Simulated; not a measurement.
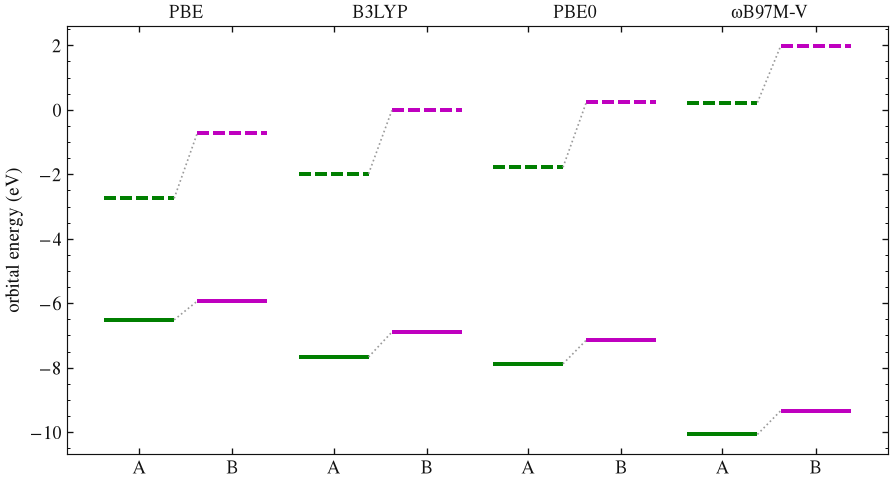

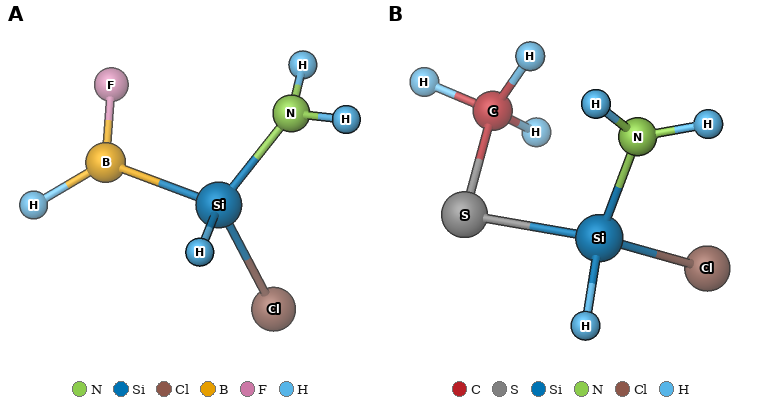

One change: A, BSiNH₄ClF (SMILES N[Si@H](Cl)BF), becomes B, CH₆ClNSSi (SMILES CS[Si@H](N)Cl). BHF (bound through B) on Si is replaced by CH₃S (bound through S). HOMO (solid) and LUMO (dashed) computed in def2-TZVPP at PBE0-D4/def2-TZVP geometries, both minima by their frequencies, gas phase. Empty levels above zero depend strongly on the basis.

What does the change do to HOMO and LUMO?

PBE: the HOMO rises by 0.59 eV, the LUMO rises by 2.04 eV, and the separation goes from 3.77 to 5.22 eV. B3LYP: the HOMO rises by 0.77 eV, the LUMO rises by 1.97 eV, and the separation goes from 5.68 to 6.88 eV. PBE0: the HOMO rises by 0.74 eV, the LUMO rises by 2.02 eV, and the separation goes from 6.10 to 7.38 eV. ωB97M-V: the HOMO rises by 0.74 eV, the LUMO rises by 1.76 eV, and the separation goes from 10.30 to 11.32 eV.

Do the functionals agree on the effect?

They agree on the direction for both levels; the HOMO shift lies between 0.59 and 0.77 eV and the LUMO shift between 1.76 and 2.04 eV, while the separations themselves differ by up to 6.5 eV between functionals.

Known limits of this run: one conformer of each flexible molecule.
